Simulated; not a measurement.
# ThTe (CsCl type): exact exchange against the cheap answer (a further series), part 2 of 3

Aim: see how the gap and pressure of ThTe (CsCl type) move with the amount and range of exact exchange, and what each run costs.

DFT at several levels, plane waves, PAW. Earlier steps stand in the parts before.

## Step 3: HSE06 form (screening 0.1 Å⁻¹)

Input file input.yaml:

```yaml
crystal:
  lattice:
    - [3.8270006763, 0.0, 0.0]
    - [0.0, 3.8270006763, 0.0]
    - [0.0, 0.0, 3.8270006763]
  atoms:
    - { symbol: Th, position: [0.0, 0.0, 0.0] }
    - { symbol: Te, position: [0.5, 0.5, 0.5] }
basis:
  ecutwfc: 420
  ecutrho_ratio: 4
kpoints:
  mp_grid: { grid: [6, 6, 6] }
hamiltonian:
  xc: { preset: hse06, exx: { coeff: 0.25, omega: 0.1 } }
scf:
  occupations: { method: gaussian, width: 0.05 }
  n_extra_bands: 9
output:
  forces: true
  stress: true
  eigenvalues: true
  populations: true
  hubbard: { sites: [{ species: Th, l: f }] }
  dos: { projected: true, de: 0.02 }
```

The run is started by

```console
dft run input.yaml --threads 4 --pin off --max-ram 6144MiB --backend cpu --events-out ev --progress --plain --runs-dir out
```

The log of the run:

```text
Warning: output.stress: scf.convergence.dr2_threshold = 1e-7 eV (the SCF's general default) is looser than the 2e-10 eV advised for a printed stress (1e-10 eV for each atom of the cell: 2). What an SCF threshold leaves in a stress goes as its square root, and in the free energy as the threshold itself, and one threshold admits the most on a small cell: of the crystals measured, under no hybrid functional and no lock of the moments, on runs that ended without the residual-converged pass, on stresses that held no estimate of that error, the worst erred by over 100 MPa in a component at 1e-7 eV an atom and by under 5 at 1e-10. Set scf.convergence.dr2_threshold to 2e-10 eV or tighter. The threshold is an SCF's pass mark: one that does not reach it within its budget of iterations ends unconverged, or closes short of it on a stop that the run arms, and scf.convergence.dr2_threshold's page says what that costs each kind of run
Warning: output.stress: scf.exx.energy_threshold = 1e-6 eV is looser than the 2e-8 eV advised for a stress under a hybrid functional (1e-8 eV for each atom of the cell: 2). Every SCF of the exchange loop can meet its threshold on dr2 while the loop round them stops early: no threshold on dr2 bounds what that leaves in the stress. Set scf.exx.energy_threshold to 2e-8 eV or tighter. The threshold is the loop's pass mark: a loop that does not reach it within its budget of cycles ends unconverged, and scf.exx.energy_threshold's page has the law
Warning: RAYON_NUM_THREADS=4 ignored (pool sized by the plan → 4); use --threads N
Th: projections on atomic orbitals take those of the free atom [Xe 4f14 5d10] 5f0 6s2 6p6 6d2 7s2, of charge +0.00 (hamiltonian.pseudopotentials.projection_atoms); the dataset's partial waves leave at most 9.8e-5 of an orbital's norm unspanned inside its sphere
scf.n_extra_bands = 9 over 14 filled bands (N_el = 28.0): the run solves 23 bands
exact exchange: scf.exx.singularity resolves to wigner_seitz, which cuts the screened interaction at the faces of the exchange supercell's Wigner-Seitz cell, so that each pair interacts once, at the shortest of its separations (the periodic images that this leaves out come, for a point-like exchange hole, to about 0.001 eV on a filled level). The cut falls within the interaction's reach, and what an exchange supercell this small leaves in the energy, the band gaps and, where it is computed, the pressure is not bounded here. The exchange supercell (the smallest cell that an SCF of this deck is solved on times the 6×6×6 mesh of the exchange sum) has its nearest image at L = 22.96 Å, 2.30 times the interaction's range 1/ω = 10.00 Å. A denser mesh of the exchange sum (kpoints.mp_grid; where a k-mesh is refused, the cell repeated along its short axes), shrinks what is left. The k-mesh (kpoints.mp_grid) can leave an error of its own, as it does under a semilocal functional: two runs of this structure under PBE, one on that k-mesh and one on a denser one or on the cell repeated (per cell), show about how large it is in the energy; in a metal the hybrid's can be larger than they show. Converge the k-mesh under the hybrid itself. See scf.exx.q_mesh
Engine: dft, x86_64-unknown-linux-gnu
Pseudopotentials: kind: paw
Pseudopotential: Th, paw, valence charge 12, recommended cutoff 420 eV (normal), Th.paw
Pseudopotential: Te, paw, valence charge 16, recommended cutoff 420 eV (normal), Te.paw
Functional definition: unnamed
  parameter a_1 = 0.25
  parameter omega_1 = 0.1/angstrom
  exchange = pbe_x + (-a_1)*pbe_x_sr(omega_1) + a_1*exact_x_sr(omega_1)
  correlation = pbe_c
Crystal: 2 atoms, lattice volume = 56.050 Å³
Basis set: ecut = 420 eV, 1045 PW (Γ), exchange–correlation on 54×54×54 points (8 copies of the dense FFT grid, shifted against one another)
Bands: 23, of which v1, the nominal top of the filled ones, is band 14 counted from 1 (13 counted from 0)
Symmetry: 48 space group operations
Space group: Pm-3m (ITA 221), of the structure as read, at distance tolerance 3.8e-5 Å
k-points: 20 of 216
Non-local potential: Th, projectors of the file, l = 0: 3, l = 1: 2, l = 2: 2, l = 3: 3
Non-local potential: Te, projectors of the file, l = 0: 2, l = 1: 2, l = 2: 2, l = 3: 2
PAW form: soft (Blöchl's): semilocal exchange-correlation on the pseudo side does not see the compensation charge
PAW frozen core: Th, regenerated for the run's functional, and the local potential with it (the file was generated under x = pbe(κ = 0.804, μ = 0.2195149727645171), c = pbe(β = 0.06672455060314922))
PAW frozen core: Te, regenerated for the run's functional, and the local potential with it (the file was generated under x = pbe(κ = 0.804, μ = 0.2195149727645171), c = pbe(β = 0.06672455060314922))
PAW one-centre angular grid: Th, 590 points (default); XC on 64 Gauss nodes
PAW one-centre angular grid: Te, 590 points (default); XC on 64 Gauss nodes
Initial density: superposition of atomic densities (neutral atoms: chi_scale 0, normalization atom), corrected by the library's trained network
Initial wavefunctions: pseudopotential atomic-orbital guess
Functional: x = pbe(κ = 0.804, μ = 0.2195149727645171), c = pbe(β = 0.06672455060314922), warm-up for x = pbe(κ = 0.804, μ = 0.2195149727645171) + 0.25 (exact − pbe) at short range (hse, ω = 0.1 Å⁻¹), c = pbe(β = 0.06672455060314922)
SCF iter   1: F=—  HF=-20215.864957 eV  |F-HF|=—  |Δ(HF+E_count)|=         —  Δρ=6.43e-3  dr2=2.16e-2  ethr=1.77e-3  ⟨swp⟩=5.2  Hψ=1963  notcnv=0
preconditioner: auto → none  [insulator: Δε(μ)=0.549 eV  Ē_g=11.699 eV  σ=0.050 eV  W_gap=1.00  n_scr=18 (ndim 8)  ℏωp=19.8 eV  f_vac=0.000  D(μ)=0.00/eV (n_scr^D=0)]
SCF iter   2: F=—  HF=-20215.860714 eV  |F-HF|=—  |Δ(HF+E_count)|=   4.24e-3  Δρ=2.54e-3  dr2=2.60e-3  ethr=7.72e-5  ⟨swp⟩=4.7  Hψ=1254  notcnv=0  defer=1
SCF iter   3: F=—  HF=-20215.860907 eV  |F-HF|=—  |Δ(HF+E_count)|=   1.93e-4  Δρ=8.32e-4  dr2=4.12e-4  ethr=9.28e-6  ⟨swp⟩=4.0  Hψ=861  notcnv=0
iter 4 solved again at ethr=9.59e-8 eV; its pass at ethr=1.47e-6 eV (dr2=2.69e-5 eV) is discarded
SCF iter   4: F=—  HF=-20215.860879 eV  |F-HF|=—  |Δ(HF+E_count)|=   2.79e-5  Δρ=2.63e-4  dr2=2.76e-5  ethr=9.59e-8  ⟨swp⟩=3.4  Hψ=1807  notcnv=0
SCF iter   5: F=—  HF=-20215.860878 eV  |F-HF|=—  |Δ(HF+E_count)|=   7.25e-7  Δρ=5.54e-5  dr2=7.86e-7  ethr=9.59e-8  ⟨swp⟩=3.7  Hψ=836  notcnv=0
SCF iter   6: F=-20215.860878 eV  HF=-20215.860878 eV  |F-HF|=7.49e-9  |Δ(HF+E_count)|=   5.77e-7  Δρ=1.17e-5  dr2=4.07e-8  ethr=2.81e-9  ⟨swp⟩=4.2  Hψ=1111  notcnv=0
SCF 1 converged in 6 iterations: F = -20215.860878 eV  dr2 = 4.07e-8
Initial density: handed on by an earlier stage of this run
Initial wavefunctions: those handed on with the density
Functional: x = pbe(κ = 0.804, μ = 0.2195149727645171) + 0.25 (exact − pbe) at short range (hse, ω = 0.1 Å⁻¹), c = pbe(β = 0.06672455060314922)
Exchange kernel: α = 0.2500, screened, ω = 0.1000 Å⁻¹, Wigner–Seitz truncation, v(0) = 4104.0796 eV·Å³, q-mesh 6×6×6, nearest image of the exchange supercell L = 22.96 Å, pair-density grid 18×18×18, without the augmentation charges, whose exchange is taken in its separable form by FFT convolution over the k-point mesh (sized by the pseudopotential files, 25×25×25 at the most), smooth part of the exact exchange by density-matrix convolution
Frozen-core exchange: fock
iter 1 solved again at ethr=1.62e-4 eV; its pass at ethr=1.00e-1 eV (dr2=4.54e-2 eV) is discarded
SCF iter   1: F=—  HF=-20223.008819 eV  |F-HF|=—  |Δ(HF+E_count)|=         —  Δρ=8.40e-3  dr2=8.48e-2  ethr=1.62e-4  ⟨swp⟩=5.7  Hψ=2507  notcnv=0
eigensolver tolerance schedule calibrated: the retry pair's looser diagonalisation under-reported the residual by θ = 0.41 (0.15/decade); ethr = c·dr2/N_el runs at the constant in force after the calibration composes with the one it found (an armed cap, an earlier calibration), c = 4.6e-2
preconditioner: auto → none  [insulator: Δε(μ)=1.104 eV  Ē_g=8.997 eV  σ=0.050 eV  W_gap=1.00  n_scr=18 (ndim 8)  ℏωp=15.7 eV  f_vac=0.000  D(μ)=0.00/eV (n_scr^D=0)]
SCF iter   2: F=—  HF=-20222.976251 eV  |F-HF|=—  |Δ(HF+E_count)|=   3.26e-2  Δρ=2.54e-3  dr2=5.06e-3  ethr=1.27e-4  ⟨swp⟩=4.5  Hψ=1474  notcnv=0
SCF iter   3: F=—  HF=-20222.991074 eV  |F-HF|=—  |Δ(HF+E_count)|=   1.48e-2  Δρ=1.73e-3  dr2=1.24e-3  ethr=5.75e-6  ⟨swp⟩=4.8  Hψ=1409  notcnv=0
SCF iter   4: F=—  HF=-20222.990743 eV  |F-HF|=—  |Δ(HF+E_count)|=   3.31e-4  Δρ=7.07e-4  dr2=1.64e-4  ethr=1.91e-6  ⟨swp⟩=3.9  Hψ=1130  notcnv=0
SCF iter   5: F=—  HF=-20222.991350 eV  |F-HF|=—  |Δ(HF+E_count)|=   6.06e-4  Δρ=2.37e-4  dr2=6.35e-5  ethr=1.60e-7  ⟨swp⟩=5.0  Hψ=1169  notcnv=0
SCF iter   6: F=-20222.991329 eV  HF=-20222.991329 eV  |F-HF|=3.25e-7  |Δ(HF+E_count)|=   2.04e-5  Δρ=4.66e-5  dr2=4.47e-6  ethr=9.81e-8  ⟨swp⟩=4.3  Hψ=936  notcnv=0
SCF 2 stopped early in 6 iterations: F = -20222.991329 eV  dr2 = 4.47e-6
hybrid outer 1: dexx = +1.900e-2 eV, tail = 7.50e-5 eV
Exchange kernel: α = 0.2500, screened, ω = 0.1000 Å⁻¹, Wigner–Seitz truncation, v(0) = 4104.0796 eV·Å³, q-mesh 6×6×6, nearest image of the exchange supercell L = 22.96 Å, pair-density grid 18×18×18, without the augmentation charges, whose exchange is taken in its separable form by FFT convolution over the k-point mesh (sized by the pseudopotential files, 25×25×25 at the most), smooth part of the exact exchange by density-matrix convolution
Frozen-core exchange: fock
SCF iter   1: F=—  HF=-20222.991501 eV  |F-HF|=—  |Δ(HF+E_count)|=         —  Δρ=4.44e-5  dr2=1.87e-6  ethr=1.34e-6  ⟨swp⟩=5.0  Hψ=1239  notcnv=0
preconditioner: auto → none  [insulator: Δε(μ)=1.145 eV  Ē_g=8.675 eV  σ=0.050 eV  W_gap=1.00  n_scr=18 (ndim 8)  ℏωp=15.7 eV  f_vac=0.000  D(μ)=0.00/eV (n_scr^D=0)]
SCF iter   2: F=—  HF=-20222.991501 eV  |F-HF|=—  |Δ(HF+E_count)|=   3.28e-7  Δρ=2.10e-5  dr2=2.62e-7  ethr=4.67e-9  ⟨swp⟩=4.3  Hψ=1164  notcnv=0
SCF iter   3: F=—  HF=-20222.991502 eV  |F-HF|=—  |Δ(HF+E_count)|=   1.09e-6  Δρ=5.60e-6  dr2=3.20e-8  ethr=5.03e-10  ⟨swp⟩=4.8  Hψ=1233  notcnv=0
SCF iter   4: F=-20222.991502 eV  HF=-20222.991502 eV  |F-HF|=2.55e-10  |Δ(HF+E_count)|=   1.06e-8  Δρ=1.46e-6  dr2=3.94e-9  ethr=9.95e-11  ⟨swp⟩=4.0  Hψ=1032  notcnv=0
SCF 3 converged in 4 iterations: F = -20222.991502 eV  dr2 = 3.94e-9
  Residual-converged pass: ⟨swp⟩=4.0  Hψ=1047  notcnv=0  max |occ|·‖R‖ = 2.3e-6 eV (tolerance 2.4e-6 eV)  dr2=4.01e-9  dr2_onsite=1.29e-10  max |Δocc| = 2.3e-65
hybrid outer 2: dexx = +1.465e-6 eV, tail = 1.54e-8 eV, Δε = 4.59e-3 eV (about 1.12e-4 eV left of the loop's levels)
hybrid SCF converged: 2 outer / 10 inner (+6 warm-up), last move |dexx| = 1.46e-6 eV, tail = 1.54e-8 eV
Stability not checked: this state was not tested for a lower state beside it, because the functional holds exact exchange (a hybrid, or Hartree-Fock), whose exchange loop this test does not read (fock_operator; see scf.lower_state_search)
Free energy (F): -20222.991502 eV
Frozen-core exchange: fock
Harris-Foulkes:  -20222.991502 eV  (|F-HF|=2.55e-10)
Internal energy: -20222.991502 eV  (E = F + TS)
E sigma→0 (E₀):  -20222.991502 eV
Fermi energy:    15.859063 eV
--- Per-component energies (eV) ---
  E_band       = -229.488225
  E_kinetic    = 406.654786
  E_local      = -1336.545781  (includes V_loc(G=0)·N_el)
  E_nonlocal   = -157.646355
  E_hartree    = 811.703684
  E_xc         = -403.021598
  E_vxc        = -224.863759  (∫ρ·V_xc dr)
  E_exx        = -73.929646  (= α·E_x^exact, valence–valence)
  E_paw        = -16755.289269  (= ΣΔE_a)
  E_vpaw       = -392.636084  (= ΣTr[D̂ρ^β])
  E_aug_tail   = -0.000190  (compensation charges beyond the density's cutoff)
  E_ewald      = -2714.489603
  E_core_change = -0.427529  (= ΣΔE_core)
  E_smearing   = -0.000000  (= −TS)
  E_closure    = -0.000000  (closes the sum)
  Σ components = -20222.991502   (vs F -20222.991502, Δ=3.64e-12)
--- Forces (eV/Å), atoms counted from 1 ---
  atom   1  Th    -0.00000000     0.00000000     0.00000000
  atom   2  Te     0.00000000    -0.00000000    -0.00000000
  max |Σ_I F_I| component: 6.57e-31 eV/Å
--- Stress (GPa, compression-positive) ---
        0.143648       0.000000       0.000000
       -0.000000       0.143648       0.000000
       -0.000000       0.000000       0.143648
  P = ⅓ Tr σ = 0.1436 GPa (1.436 kbar)
--- Band table (eV; the first three rows and the last of 20) ---
  k-point 0: bands = ["-27.6151", "-24.7211", "-24.7211", "-24.7211", "-24.7177", "-24.7177", "-4.0396", "-4.0396", "-4.0396", "0.8395", "12.9327", "12.9327", "13.1650", "13.1650", "13.1650", "17.8896", "18.3965", "18.3965", "18.3965", "18.9672", "19.6007", "19.6007", "19.6007"]
  k-point 1: bands = ["-27.6047", "-24.7218", "-24.7218", "-24.7211", "-24.7176", "-24.7156", "-4.3751", "-4.0075", "-4.0075", "1.2869", "11.1168", "12.9032", "12.9032", "13.1290", "14.4580", "18.0804", "18.2508", "18.2508", "18.8337", "19.1619", "19.4218", "19.4218", "19.7993"]
  k-point 2: bands = ["-27.5839", "-24.7230", "-24.7230", "-24.7211", "-24.7174", "-24.7114", "-4.9418", "-3.9420", "-3.9420", "2.2105", "8.9551", "12.3934", "12.3934", "13.6343", "16.7427", "17.2981", "18.2613", "18.2613", "18.6659", "19.4194", "19.4194", "19.9976", "20.1051"]
  k-point 19: bands = ["-27.4944", "-24.7261", "-24.7261", "-24.7261", "-24.7047", "-24.7047", "-4.6328", "-4.6328", "-4.6328", "3.0988", "8.7995", "8.7995", "8.7995", "18.3491", "18.3491", "18.3491", "19.2766", "19.2766", "19.2766", "19.2781", "20.9791", "20.9791", "20.9791"]
--- Löwdin populations: 2 sites ---
  site symbol       q [e]
     0     Th     12.1126
     1     Te     15.8152
  spilling = 0.002577 (of n_electrons = 28.000000)
--- Occupation matrices: 1 shell (Löwdin-built; ε = 2.00e-2, provisional) ---
  Th0 f_5F: site group Oh (m-3m)
  Th0 f_5F -      Tr n = 0.1818  λ = 0.013 0.013 0.013 0.029 0.029 0.029 0.055  [6× z3 0.17 (T1u 0.50) T1u(0.50) | xyz 1.00 (A2u 1.00) A2u(1.00)]
  Tr n, λ and their labels are of the run-group-symmetrised matrices; stabiliser: 96 of 96 elements of G0×{1,Θ} (closed), max defect 1.6e-16 at τ = 4.2e-3
```

Wall time 43 s (4 threads of AMD EPYC 7R43 (Zen 3), shared host); peak memory 2.2 GiB.

In short: volume 28.025 Å³/atom, pressure 0.14 GPa, no gap.

The density of states, summed over windows 1 eV wide (Fermi level at zero):

```tsv
from	to	total	Th 5f	Th 6d	Te 5p
-7	-6	1.52	0.02	0.36	0.90
-6	-5	1.26	0.04	0.29	0.82
-5	-4	1.29	0.05	0.30	0.86
-4	-3	1.71	0.10	0.34	1.20
-3	-2	0.22	0.01	0.10	0.09
-2	-1	1.13	0.05	0.93	0.08
-1	0	0.76	0.08	0.54	0.04
0	1	0.69	0.20	0.35	0.03
1	2	3.29	1.40	1.34	0.09
2	3	5.17	3.89	0.81	0.10
```

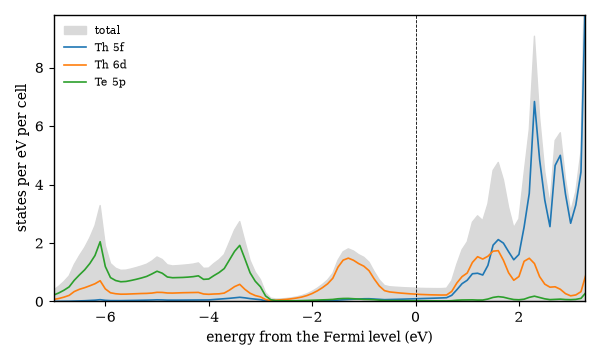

Total and projected density of states, in bins of 0.1 eV; the range shown is -7 to 3.2778 eV.

The projection uses the shells of the potentials' files: it has no valence p orbitals on Th, so such weight is missing from the shares.

[end of part 2 of 3]
